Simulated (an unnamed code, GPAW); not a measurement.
# Ballistic transport through C2 in line between two Ru chains, from relaxation to T(E)

Wanted: T(E) of C2 in line between two Ru chains at a relaxed geometry in two programs, beside the unrelaxed structure.

Program: GPAW 26.7.0 and the unnamed code. Level of theory: unnamed-code plane waves; relaxation of the junction with the lead ends held; PAW set soft_1, in the first sound run; inputs show where later runs differ. Results are calculated unless marked as measured.

## Step 1: The starting structure

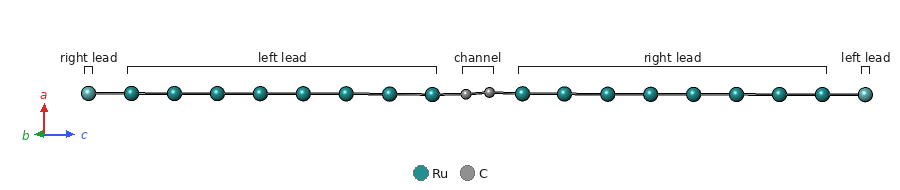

Start, viewed from the side, with the c axis across the page; ruthenium teal, carbon grey. Some periodic images of atoms are drawn too.

The cell holds 18 atoms: 16 Ru and 2 C. Cell: a = 9.000 Å, b = 9.000 Å, c = 38.457 Å, α = 90.0°, β = 90.0°, γ = 90.0°. Regions: left lead, 8 atoms (8 Ru); channel, 2 atoms (2 C); right lead, 8 atoms (8 Ru). Vacuum lies along a and b. The structure is stacked along c, and the current runs across the ab planes.

## Step 2: Relaxing the atoms

Transmission follows bond lengths closely, so the atoms between the held lead ends are relaxed first, from a slightly shaken start that lets symmetry break.

Input file input.yaml:

```yaml
crystal:
  lattice:
    - [9.0, 0.0, 0.0]
    - [0.0, 9.0, 0.0]
    - [0.0, 0.0, 38.457]
  atoms:
    - { symbol: Ru, position: [0.5, 0.5, 0.0292534519] }
    - { symbol: Ru, position: [0.5, 0.5, 0.0877603557] }
    - { symbol: Ru, position: [0.5, 0.5, 0.1462672595] }
    - { symbol: Ru, position: [0.5, 0.5, 0.2047741634] }
    - { symbol: Ru, position: [0.5, 0.5, 0.2632810672] }
    - { symbol: Ru, position: [0.5, 0.5, 0.321787971] }
    - { symbol: Ru, position: [0.4985588666, 0.4962330108, 0.3808205349] }
    - { symbol: Ru, position: [0.4963072847, 0.5067130519, 0.4395226711] }
    - { symbol: C, position: [0.4988024569, 0.5019017191, 0.4851352855] }
    - { symbol: C, position: [0.5094465647, 0.4969224511, 0.5169527579] }
    - { symbol: Ru, position: [0.5017258021, 0.4990681632, 0.5620502365] }
    - { symbol: Ru, position: [0.5016892477, 0.5035874695, 0.6192948755] }
    - { symbol: Ru, position: [0.5, 0.5, 0.678212029] }
    - { symbol: Ru, position: [0.5, 0.5, 0.7367189328] }
    - { symbol: Ru, position: [0.5, 0.5, 0.7952258366] }
    - { symbol: Ru, position: [0.5, 0.5, 0.8537327405] }
    - { symbol: Ru, position: [0.5, 0.5, 0.9122396443] }
    - { symbol: Ru, position: [0.5, 0.5, 0.9707465481] }
kpoints:
  mp_grid: { grid: [1, 1, 2] }
hamiltonian:
  xc: pbe
  pseudopotentials: { kind: paw, paw: { folder: soft_1 } }
scf:
  occupations: { method: fermi_dirac, width: 0.1 }
relax:
  f_tol: 0.03
  max_steps: 80
  constraints: [{ sites: [0, 1, 2, 3, 4, 5, 12, 13, 14, 15, 16, 17] }]
```

Command:

```
$ dft run input.yaml --threads 4 --pin off --max-ram 8192MiB --backend cpu --events-out ev --progress --plain --runs-dir out
```

Numbers of over 12 decimals in the logs are rounded to 6 here.

Output:

```text
Engine: dft, aarch64-unknown-linux-gnu
Pseudopotentials: kind: paw
Pseudopotential: Ru, paw, valence charge 16, recommended cutoff 420 eV (normal), soft_1/Ru.paw
Pseudopotential: C, paw, valence charge 4, recommended cutoff 420 eV (normal), soft_1/C.paw
Functional definition: PBE
  parameter kappa = 0.804
  parameter beta = 0.066725
  exchange = pbe_x(kappa = kappa, mu = beta*pi^2/3)
  correlation = pbe_c(beta = beta)
Crystal: 18 atoms, lattice volume = 3115.017 Å³
Basis set: ecut = 420 eV, 60781 PW (Γ), exchange–correlation on 128×128×540 points (8 copies of the dense FFT grid, shifted against one another)
Bands: 159, of which v1, the nominal top of the filled ones, is band 132 counted from 1 (131 counted from 0)
Symmetry: 1 space group operations
Space group: P1 (ITA 1), of the structure as read, at distance tolerance 1.5e-4 Å
k-points: 2
Non-local potential: Ru, projectors of the file, l = 0: 3, l = 1: 2, l = 2: 2, l = 3: 1
Non-local potential: C, projectors of the file, l = 0: 2, l = 1: 2, l = 2: 1
PAW form: soft (Blöchl's): semilocal exchange-correlation on the pseudo side does not see the compensation charge
PAW one-centre angular grid: Ru, 590 points (default); XC on 64 Gauss nodes
PAW one-centre angular grid: C, 110 points (default); XC on 64 Gauss nodes
Initial density: superposition of atomic densities (neutral atoms: chi_scale 0, normalization atom)
Initial wavefunctions: pseudopotential atomic-orbital guess
Functional: x = pbe(κ = 0.804, μ = 0.219515), c = pbe(β = 0.066725)
SCF iter   1: F=—  HF=-94499.868503 eV  |F-HF|=—  |Δ(HF+E_count)|=         —  Δρ=2.71e-2  dr2=6.49e1  ethr=3.10e-3  ⟨swp⟩=6.5  Hψ=1163  notcnv=0
preconditioner: auto → LDOS  [metal: Δε(μ)=0.023 eV  Ē_g=3.002 eV  σ=0.100 eV  W_gap=0.06  n_scr=330 (ndim 8)  ℏωp=7.7 eV  f_vac=0.736  D(μ)=54.29/eV (n_scr^D=312)  β→1.0]
SCF iter   2: F=—  HF=-94492.816897 eV  |F-HF|=—  |Δ(HF+E_count)|=    7.05e0  Δρ=1.10e-2  dr2=4.58e0  ethr=3.10e-3  ⟨swp⟩=3.0  Hψ=840  notcnv=0
SCF iter   3: F=—  HF=-94492.467626 eV  |F-HF|=—  |Δ(HF+E_count)|=   3.49e-1  Δρ=3.62e-3  dr2=7.01e-1  ethr=1.73e-3  ⟨swp⟩=3.0  Hψ=568  notcnv=0
SCF iter   4: F=—  HF=-94492.360103 eV  |F-HF|=—  |Δ(HF+E_count)|=   1.08e-1  Δρ=9.10e-4  dr2=5.00e-2  ethr=2.65e-4  ⟨swp⟩=3.0  Hψ=558  notcnv=0
SCF iter   5: F=—  HF=-94492.358932 eV  |F-HF|=—  |Δ(HF+E_count)|=   1.17e-3  Δρ=4.23e-4  dr2=1.53e-2  ethr=1.89e-5  ⟨swp⟩=2.0  Hψ=546  notcnv=0
SCF iter   6: F=—  HF=-94492.358796 eV  |F-HF|=—  |Δ(HF+E_count)|=   1.36e-4  Δρ=1.51e-4  dr2=2.37e-3  ethr=5.79e-6  ⟨swp⟩=2.0  Hψ=457  notcnv=0
SCF iter   7: F=—  HF=-94492.358885 eV  |F-HF|=—  |Δ(HF+E_count)|=   8.87e-5  Δρ=4.60e-5  dr2=1.81e-4  ethr=8.99e-7  ⟨swp⟩=1.5  Hψ=319  notcnv=0
SCF iter   8: F=-94492.358915 eV  HF=-94492.358924 eV  |F-HF|=8.96e-6  |Δ(HF+E_count)|=   3.88e-5  Δρ=1.61e-5  dr2=1.53e-5  ethr=8.52e-9  ⟨swp⟩=4.0  Hψ=1248  notcnv=0
SCF 1 converged in 8 iterations: F = -94492.358915 eV  dr2 = 1.53e-5
  greatest PAW one-centre occupation: 1.000 electrons in one spin orbital (limit 2), on the Ru atom at site 10 (counted from 0), in its partial waves of l = 0
relax step   1: F+E_penalty+E_count = -94492.35891472 eV  Δ(F+E_penalty+E_count) = +0.000e0 eV  max|allowed force component| = 4.990e0 eV/Å  Δτ_max = 0.0000 Å  (8 SCF iters, dr2 threshold 2.25e-5 eV, accepted)
Initial density: handed on by an earlier stage of this run
Initial wavefunctions: those handed on with the density
iter 1 solved again at ethr=3.70e-4 eV; its pass at ethr=3.10e-3 eV (dr2=9.77e-1 eV) is discarded
SCF iter   1: F=—  HF=-94493.234637 eV  |F-HF|=—  |Δ(HF+E_count)|=         —  Δρ=4.69e-3  dr2=9.84e-1  ethr=3.70e-4  ⟨swp⟩=2.0  Hψ=1071  notcnv=0
preconditioner: auto → LDOS  [metal: Δε(μ)=0.050 eV  Ē_g=2.978 eV  σ=0.100 eV  W_gap=0.12  n_scr=330 (ndim 8)  ℏωp=7.8 eV  f_vac=0.756  D(μ)=59.62/eV (n_scr^D=346)  β→1.0]
SCF iter   2: F=—  HF=-94493.148045 eV  |F-HF|=—  |Δ(HF+E_count)|=   8.66e-2  Δρ=1.39e-3  dr2=1.01e-1  ethr=3.70e-4  ⟨swp⟩=2.0  Hψ=505  notcnv=0
SCF iter   3: F=—  HF=-94493.145862 eV  |F-HF|=—  |Δ(HF+E_count)|=   2.18e-3  Δρ=9.31e-4  dr2=2.87e-2  ethr=3.81e-5  ⟨swp⟩=2.0  Hψ=555  notcnv=0
SCF iter   4: F=—  HF=-94493.142082 eV  |F-HF|=—  |Δ(HF+E_count)|=   3.78e-3  Δρ=2.52e-4  dr2=2.22e-3  ethr=1.09e-5  ⟨swp⟩=2.0  Hψ=438  notcnv=0
SCF iter   5: F=—  HF=-94493.141747 eV  |F-HF|=—  |Δ(HF+E_count)|=   3.35e-4  Δρ=8.46e-5  dr2=3.63e-4  ethr=8.41e-7  ⟨swp⟩=2.0  Hψ=455  notcnv=0
SCF iter   6: F=-94493.141676 eV  HF=-94493.141722 eV  |F-HF|=4.66e-5  |Δ(HF+E_count)|=   2.44e-5  Δρ=3.01e-5  dr2=5.90e-5  ethr=3.79e-8  ⟨swp⟩=4.0  Hψ=1186  notcnv=0
SCF 2 converged in 6 iterations: F = -94493.141676 eV  dr2 = 5.90e-5
relax step   2: F+E_penalty+E_count = -94493.14167559 eV  Δ(F+E_penalty+E_count) = -7.828e-1 eV  max|allowed force component| = 2.675e0 eV/Å  Δτ_max = 0.1500 Å  (6 SCF iters, dr2 threshold 1.00e-4 eV, accepted)
iter 1 solved again at ethr=3.45e-4 eV; its pass at ethr=3.10e-3 eV (dr2=9.12e-1 eV) is discarded
SCF iter   1: F=—  HF=-94493.697984 eV  |F-HF|=—  |Δ(HF+E_count)|=         —  Δρ=4.75e-3  dr2=9.01e-1  ethr=3.45e-4  ⟨swp⟩=2.0  Hψ=1162  notcnv=0
preconditioner: auto → LDOS  [metal: Δε(μ)=0.008 eV  Ē_g=3.010 eV  σ=0.100 eV  W_gap=0.02  n_scr=330 (ndim 8)  ℏωp=7.8 eV  f_vac=0.756  D(μ)=54.56/eV (n_scr^D=320)  β→1.0]
SCF iter   2: F=—  HF=-94493.659162 eV  |F-HF|=—  |Δ(HF+E_count)|=   3.88e-2  Δρ=2.47e-3  dr2=2.05e-1  ethr=3.41e-4  ⟨swp⟩=2.0  Hψ=604  notcnv=0
SCF iter   3: F=—  HF=-94493.624104 eV  |F-HF|=—  |Δ(HF+E_count)|=   3.51e-2  Δρ=8.78e-4  dr2=3.52e-2  ethr=7.77e-5  ⟨swp⟩=2.0  Hψ=602  notcnv=0
SCF iter   4: F=—  HF=-94493.620421 eV  |F-HF|=—  |Δ(HF+E_count)|=   3.68e-3  Δρ=2.07e-4  dr2=1.96e-3  ethr=1.33e-5  ⟨swp⟩=2.0  Hψ=448  notcnv=0
SCF iter   5: F=—  HF=-94493.620278 eV  |F-HF|=—  |Δ(HF+E_count)|=   1.43e-4  Δρ=6.17e-5  dr2=2.76e-4  ethr=7.41e-7  ⟨swp⟩=2.0  Hψ=456  notcnv=0
SCF iter   6: F=-94493.620322 eV  HF=-94493.620346 eV  |F-HF|=2.48e-5  |Δ(HF+E_count)|=   6.87e-5  Δρ=2.59e-5  dr2=4.26e-5  ethr=3.79e-8  ⟨swp⟩=3.5  Hψ=1182  notcnv=0
SCF 3 converged in 6 iterations: F = -94493.620322 eV  dr2 = 4.26e-5
  greatest PAW one-centre occupation: 1.000 electrons in one spin orbital (limit 2), on the Ru atom at site 6 (counted from 0), in its partial waves of l = 0
relax step   3: F+E_penalty+E_count = -94493.62032152 eV  Δ(F+E_penalty+E_count) = -4.786e-1 eV  max|allowed force component| = 1.814e0 eV/Å  Δτ_max = 0.1975 Å  (6 SCF iters, dr2 threshold 1.00e-4 eV, accepted)
[... from here on, the SCF cycles and remarks between the steps are left out ...]
relax step   4: F+E_penalty+E_count = -94493.99250223 eV  Δ(F+E_penalty+E_count) = -3.722e-1 eV  max|allowed force component| = 5.638e-1 eV/Å  Δτ_max = 0.1964 Å  (7 SCF iters, dr2 threshold 1.00e-4 eV, accepted)
relax step   5: F+E_penalty+E_count = -94494.17639248 eV  Δ(F+E_penalty+E_count) = -1.839e-1 eV  max|allowed force component| = 7.678e-1 eV/Å  Δτ_max = 0.1960 Å  (7 SCF iters, dr2 threshold 3.07e-5 eV, accepted)
relax step   6: F+E_penalty+E_count = -94494.24023170 eV  Δ(F+E_penalty+E_count) = -6.384e-2 eV  max|allowed force component| = 9.744e-1 eV/Å  Δτ_max = 0.1917 Å  (7 SCF iters, dr2 threshold 5.69e-5 eV, accepted)
relax step   7: F+E_penalty+E_count = -94494.27400298 eV  Δ(F+E_penalty+E_count) = -3.377e-2 eV  max|allowed force component| = 1.204e-1 eV/Å  Δτ_max = 0.2000 Å  (7 SCF iters, dr2 threshold 1.00e-4 eV, accepted)
relax step   8: F+E_penalty+E_count = -94494.27437494 eV  Δ(F+E_penalty+E_count) = -3.720e-4 eV  max|allowed force component| = 1.231e-1 eV/Å  Δτ_max = 0.1066 Å  (8 SCF iters, dr2 threshold 9.05e-7 eV, accepted)
relax step   9: F+E_penalty+E_count = -94494.28346358 eV  Δ(F+E_penalty+E_count) = -9.089e-3 eV  max|allowed force component| = 3.682e-2 eV/Å  Δτ_max = 0.1496 Å  (8 SCF iters, dr2 threshold 9.47e-7 eV, accepted)
relax step  10: F+E_penalty+E_count = -94494.28622306 eV  Δ(F+E_penalty+E_count) = -2.759e-3 eV  max|allowed force component| = 1.865e-2 eV/Å  Δτ_max = 0.0722 Å  (8 SCF iters, accepted)
relax step  11: F+E_penalty+E_count = -94494.27106644 eV  Δ(F+E_penalty+E_count) = +1.516e-2 eV  max|allowed force component| = 2.734e-1 eV/Å  Δτ_max = 0.1954 Å  (10 SCF iters, rejected (line search))
relax step  12: F+E_penalty+E_count = -94494.28710865 eV  Δ(F+E_penalty+E_count) = -8.856e-4 eV  max|allowed force component| = 1.479e-2 eV/Å  Δτ_max = 0.0457 Å  (10 SCF iters, accepted)
relax step  13: F+E_penalty+E_count = -94494.28756210 eV  Δ(F+E_penalty+E_count) = -4.535e-4 eV  max|allowed force component| = 5.566e-2 eV/Å  Δτ_max = 0.0976 Å  (8 SCF iters, accepted)
relax step  14: F+E_penalty+E_count = -94494.28779261 eV  Δ(F+E_penalty+E_count) = -2.305e-4 eV  max|allowed force component| = 2.905e-2 eV/Å  Δτ_max = 0.0857 Å  (7 SCF iters, dr2 threshold 1.95e-6 eV, accepted)
relax step  15: F+E_penalty+E_count = -94494.28779345 eV  Δ(F+E_penalty+E_count) = -8.389e-7 eV  max|allowed force component| = 2.900e-2 eV/Å  Δτ_max = 0.0000 Å  (4 SCF iters, accepted)
SCF iter   1: F=—  HF=-94494.290861 eV  |F-HF|=—  |Δ(HF+E_count)|=         —  Δρ=8.86e-4  dr2=1.35e-2  ethr=8.10e-5  ⟨swp⟩=3.0  Hψ=800  notcnv=0
preconditioner: auto → LDOS  [metal: Δε(μ)=0.026 eV  Ē_g=2.909 eV  σ=0.100 eV  W_gap=0.07  n_scr=330 (ndim 8)  ℏωp=7.8 eV  f_vac=0.754  D(μ)=54.10/eV (n_scr^D=312)  β→1.0]
SCF iter   2: F=—  HF=-94494.289439 eV  |F-HF|=—  |Δ(HF+E_count)|=   1.42e-3  Δρ=4.16e-4  dr2=5.17e-3  ethr=5.12e-6  ⟨swp⟩=3.0  Hψ=630  notcnv=0
SCF iter   3: F=—  HF=-94494.288161 eV  |F-HF|=—  |Δ(HF+E_count)|=   1.28e-3  Δρ=1.02e-4  dr2=3.46e-4  ethr=1.96e-6  ⟨swp⟩=2.5  Hψ=558  notcnv=0
SCF iter   4: F=—  HF=-94494.288119 eV  |F-HF|=—  |Δ(HF+E_count)|=   4.22e-5  Δρ=2.44e-5  dr2=2.48e-5  ethr=1.31e-7  ⟨swp⟩=2.0  Hψ=507  notcnv=0
SCF iter   5: F=—  HF=-94494.288966 eV  |F-HF|=—  |Δ(HF+E_count)|=   8.47e-4  Δρ=1.46e-5  dr2=6.26e-6  ethr=9.40e-9  ⟨swp⟩=2.0  Hψ=534  notcnv=0
SCF iter   6: F=—  HF=-94494.288966 eV  |F-HF|=—  |Δ(HF+E_count)|=   7.92e-7  Δρ=3.39e-6  dr2=6.29e-7  ethr=2.37e-9  ⟨swp⟩=2.0  Hψ=496  notcnv=0
SCF iter   7: F=—  HF=-94494.288967 eV  |F-HF|=—  |Δ(HF+E_count)|=   1.99e-7  Δρ=1.62e-6  dr2=1.39e-7  ethr=3.79e-11  ⟨swp⟩=5.0  Hψ=1146  notcnv=0
SCF iter   8: F=-94494.288967 eV  HF=-94494.288967 eV  |F-HF|=1.30e-9  |Δ(HF+E_count)|=   8.13e-9  Δρ=4.05e-7  dr2=5.83e-9  ethr=3.79e-11  ⟨swp⟩=4.0  Hψ=1005  notcnv=0
SCF 16 converged in 8 iterations: F = -94494.288967 eV  dr2 = 5.83e-9
relax step  16: F+E_penalty+E_count = -94494.28896661 eV  Δ(F+E_penalty+E_count) = -1.173e-3 eV  max|allowed force component| = 1.973e-2 eV/Å  Δτ_max = 0.0486 Å  (8 SCF iters, accepted)
SCF converged after 8 iterations
Free energy (F): -94494.288967 eV
Harris-Foulkes:  -94494.288967 eV  (|F-HF|=1.30e-9)
Internal energy: -94492.569127 eV  (E = F + TS)
E sigma→0 (E₀):  -94493.429047 eV
Entropy (-TS):   -1.719840 eV (-95.547 meV/atom)
Fermi energy:    -3.017171 eV
--- Per-component energies (eV) ---
  E_band       = -7434.766220
  E_kinetic    = 7474.191531
  E_local      = -84250.233702  (includes V_loc(G=0)·N_el)
  E_nonlocal   = 6780.652012
  E_hartree    = 35328.541718
  E_xc         = -2730.474472
  E_vxc        = -3438.820889  (∫ρ·V_xc dr)
  E_paw        = -56266.656161  (= ΣΔE_a)
  E_vpaw       = -4657.648819  (= ΣTr[D̂ρ^β])
  E_aug_tail   = 0.010969  (compensation charges beyond the density's cutoff)
  E_ewald      = -828.601022
  E_smearing   = -1.719840  (= −TS)
  E_closure    = 0.000000  (closes the sum)
  Σ components = -94494.288967   (vs F -94494.288967, Δ=0.00e0)
--- Forces (eV/Å), atoms counted from 1 ---
  atom   1  Ru     0.00641811    -0.00239079     0.09129863
  atom   2  Ru    -0.01749805     0.00643382    -0.05768553
  atom   3  Ru    -0.01332654     0.00460807    -0.03742850
  atom   4  Ru     0.05937061    -0.02121871     0.14398268
  atom   5  Ru     0.19313599    -0.06935164     0.03874553
  atom   6  Ru    -0.23104850     0.08491222     0.55878522
  atom   7  Ru     0.00138249    -0.00246786     0.01532561
  atom   8  Ru    -0.00161177    -0.00074664    -0.01465716
  atom   9  C      0.00510561     0.00862743     0.01973000
  atom  10  C     -0.00569872    -0.00844208    -0.00501819
  atom  11  Ru     0.00488998    -0.00100599    -0.00812248
  atom  12  Ru     0.00048557    -0.00217639    -0.00317349
  atom  13  Ru    -0.22998939     0.08356345    -0.55926806
  atom  14  Ru     0.19320028    -0.06786319    -0.04090966
  atom  15  Ru     0.05921876    -0.02099000    -0.14665996
  atom  16  Ru    -0.01293928     0.00460272     0.03873515
  atom  17  Ru    -0.01784414     0.00619423     0.05801718
  atom  18  Ru     0.00674768    -0.00228898    -0.09170343
  max |Σ_I F_I| component: 6.44e-6 eV/Å
--- Relaxed structure (16 steps of the walk, 15 accepted, 0 SCFs on fresh bases) ---
  F+E_penalty+E_count = -94494.28896661 eV   max|allowed force component| = 1.973e-2 eV/Å
  atoms:
    - { symbol: Ru, position: [0.5, 0.5, 0.0292534519] }
    - { symbol: Ru, position: [0.5, 0.5, 0.0877603557] }
    - { symbol: Ru, position: [0.5, 0.5, 0.1462672595] }
    - { symbol: Ru, position: [0.5, 0.5, 0.2047741634] }
    - { symbol: Ru, position: [0.5, 0.5, 0.263281] }
    - { symbol: Ru, position: [0.5, 0.5, 0.321787971] }
    - { symbol: Ru, position: [0.574249, 0.473452, 0.379304] }
    - { symbol: Ru, position: [0.485107, 0.505766, 0.431347] }
    - { symbol: C, position: [0.527079, 0.490527, 0.483106] }
    - { symbol: C, position: [0.527142, 0.490950, 0.516846] }
    - { symbol: Ru, position: [0.484985, 0.506062, 0.568647] }
    - { symbol: Ru, position: [0.574299, 0.473950, 0.620648] }
    - { symbol: Ru, position: [0.5, 0.5, 0.678212029] }
    - { symbol: Ru, position: [0.5, 0.5, 0.7367189328] }
    - { symbol: Ru, position: [0.5, 0.5, 0.7952258366] }
    - { symbol: Ru, position: [0.5, 0.5, 0.8537327405] }
    - { symbol: Ru, position: [0.5, 0.5, 0.9122396443] }
    - { symbol: Ru, position: [0.5, 0.5, 0.9707465481] }
```

Elapsed: 6.7 min, on 4 threads of Arm Neoverse N1, shared host; peak memory 4.5 GiB.

The steps of the relaxation:

| step | energy less that of the first step (eV) | largest force component (eV/Å) |
| --- | --- | --- |
| 1 | 0.0000 | 4.9903 |
| 2 | -0.7828 | 2.6755 |
| 3 | -1.2614 | 1.8141 |
| 4 | -1.6336 | 0.5638 |
| 5 | -1.8175 | 0.7678 |
| 6 | -1.8813 | 0.9744 |
| 7 | -1.9151 | 0.1203 |
| 8 | -1.9155 | 0.1231 |
| 9 | -1.9245 | 0.0368 |
| 10 | -1.9273 | 0.0186 |
| 11 | -1.9122 | 0.2734 |
| 12 | -1.9282 | 0.0148 |
| 13 | -1.9286 | 0.0557 |
| 14 | -1.9289 | 0.0291 |
| 15 | -1.9289 | 0.0290 |
| 16 | -1.9301 | 0.0197 |

Relaxation step 11 was tried and not accepted.

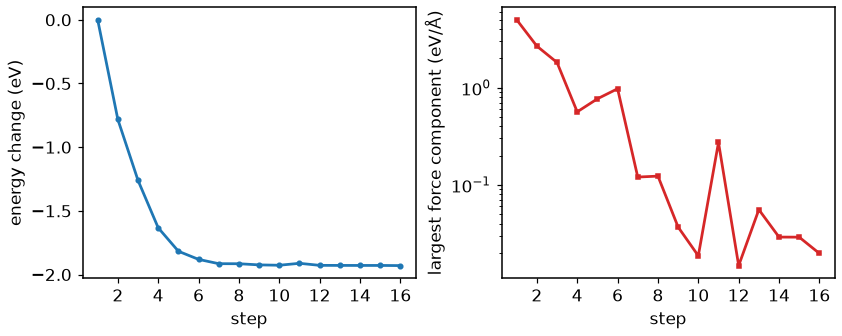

Energy and largest force along the relaxation.

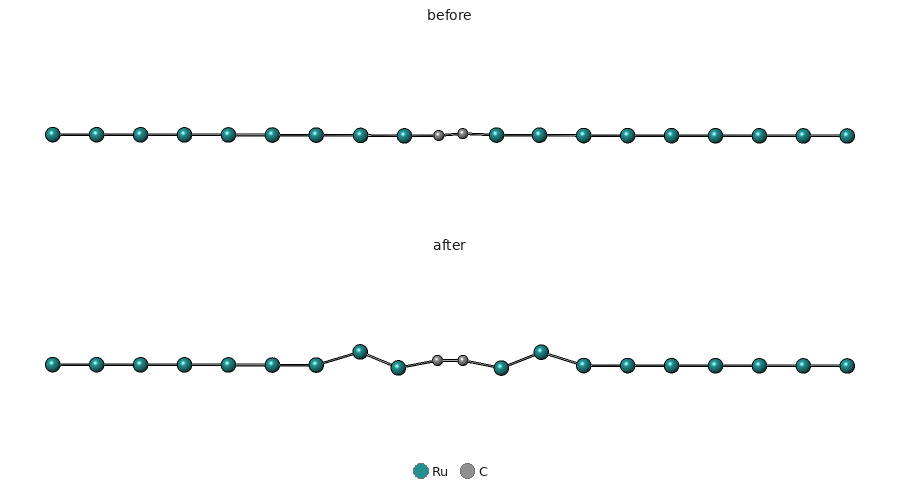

Before and after, at one scale.

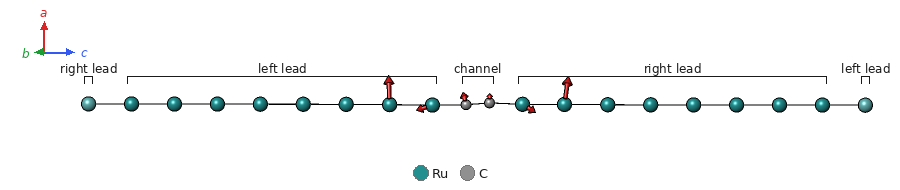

Displacements in the relaxation, exaggerated; the longest in the cell stands for 0.71 Å. Some periodic images of atoms are drawn too.

The atoms that moved most (Å):

```
atom      dx      dy      dz  length
 Ru7   0.681  -0.205  -0.058   0.714
Ru12   0.653  -0.267   0.052   0.708
 Ru8  -0.101  -0.009  -0.314   0.330
Ru11  -0.151   0.063   0.254   0.302
  C9   0.254  -0.102  -0.078   0.285
 C10   0.159  -0.054  -0.004   0.168
```

This step gave:

```yaml
free_energy: -94494.2890 eV
smearing_term_ts: 1.720 eV
symmetry_operations: 1
```

The relaxation lowered the energy of the cell by 1.93 eV.

[end of part 1 of 4]

[Logs are printed without paths, hosts, clocks, repeated set-up lines and the standing remarks that a program may print on its own settings, such as how far it seeks lower states.]

[Hosts, paths, dates, database ids (printed as entryN), source tags and the programs' standing remarks are cut or masked in the printed files.]
